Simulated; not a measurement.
# C2HLiP (charge +1): what the fields show

Input

```
crystal:
  periodic: [false, false, false]
  atoms:
    - {symbol: C, position_ang: [-0.039889, 0.455820, -0.234736]}
    - {symbol: C, position_ang: [0.487282, -0.619188, 0.431921]}
    - {symbol: Li, position_ang: [-1.289435, 1.250374, -1.611317]}
    - {symbol: P, position_ang: [1.210640, 0.810987, 1.009596]}
    - {symbol: H, position_ang: [0.426622, -1.709652, 0.496148]}
basis:
  gaussian: {orbitals: def2-TZVPD}
output: {forces: true, orbitals: {seedname: orbitals}}
total_charge: 1
hamiltonian: {xc: {name: PBE0}}
```

Command:

```sh
dft run input.yaml --threads 1 --pin off --max-ram 2610MiB --events-out events.jsonl --progress --plain --runs-dir runs
```

Geometry: B3LYP-D3(BJ)/def2-SVP.

Method: isolated molecule in a Gaussian basis; Kohn-Sham density functional theory, functional PBE0.

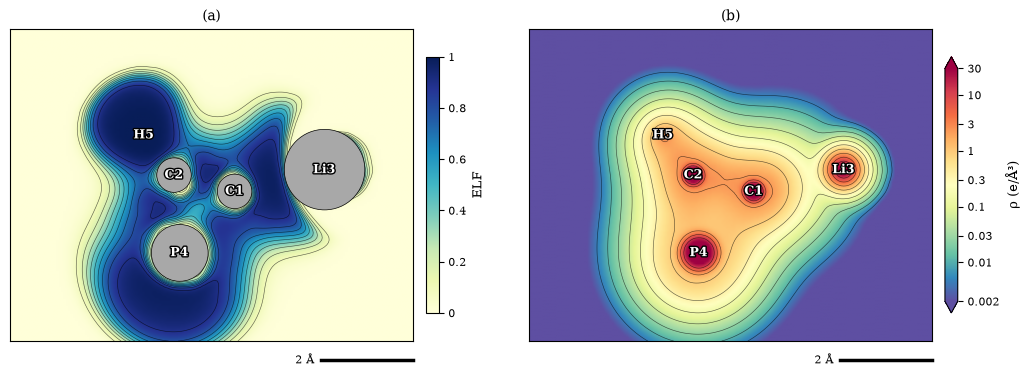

Figure 1. (a) ELF; (b) electron density on the molecular plane. Grey discs cover the atomic cores in the ELF map.

Question: Read the bonding off the picture.

Answer:
- The section cuts through C, Li, P and H sites.
- C–C (1.37 Å): ρ is about 2.2 e/Å³ halfway; the ELF peaks at about 0.90 between the atoms; localised, covalent bonding.
- C–P (1.70 Å): ρ at the midpoint is about 1.3 e/Å³; the ELF peaks at about 0.80 between the atoms; localised, covalent bonding.
- C–Li (2.02 Å): the density is about 0.45 e/Å³ at the midpoint; the ELF peaks at about 1 in the valence shell of C, 0.8 Å from its nucleus, and is about 0.95 at the midpoint.
- C–H (1.09 Å): ρ at the midpoint is about 2.1 e/Å³; the ELF climbs to about 1 towards the hydrogen, as it does in any bond to H: a covalent bond by its length.
- C–P (1.80 Å): ρ at the midpoint is about 1.1 e/Å³; the ELF peaks at about 0.75 between the atoms (a shared electron pair).
- The ELF also peaks beside P4, away from the bonds: lone-pair regions.

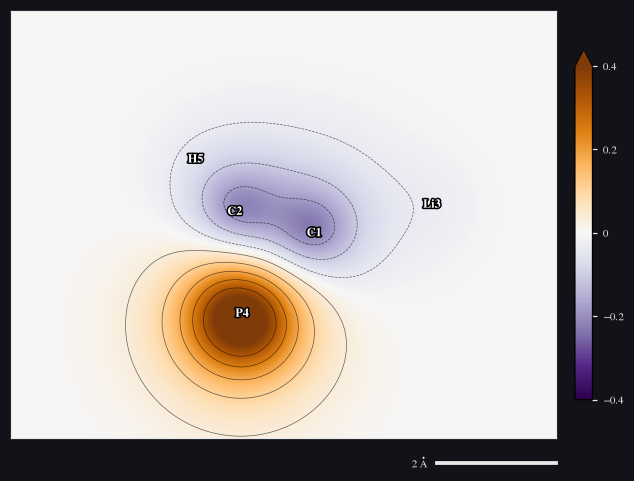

Figure 2. The LUMO on a plane 0.8 Å above the molecular plane (values in Å⁻³ᐟ²; the overall sign is arbitrary).

Question: What is the character of this orbital?

Answer: It lies mainly on P4 (about 70 %), C1 (about 15 %) and C2 (about 15 %); it changes sign across the molecular plane (π type); π-bonding across C1–C2. Its energy is −7.58 eV.

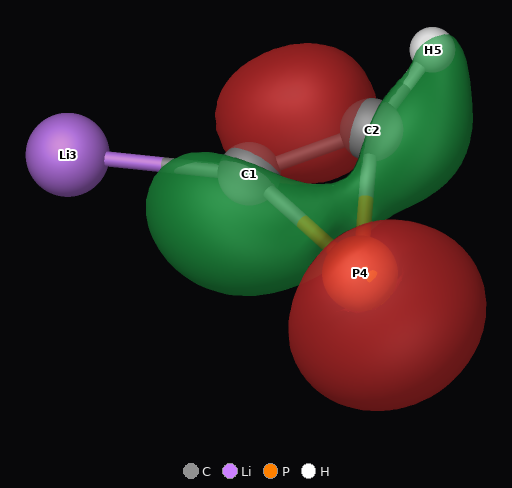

Figure 3. The HOMO−1 at ±0.15 Å⁻³ᐟ² (green and red are the two phases), seen at a tilt.

Question: Describe this orbital and give its energy.

Answer: Its weight (Hirshfeld) is mainly on P4 (about 45 %), C1 (about 30 %) and C2 (about 20 %); it is symmetric in the molecular plane (an in-plane orbital: σ, lone-pair or in-plane π type). Its energy is −13.53 eV.

Run time: the run behind this (5 atoms in its input) took 4.5 s (wall time) on one thread of AMD EPYC 7R43 (Zen 3). The host was shared, and the program was a development build.
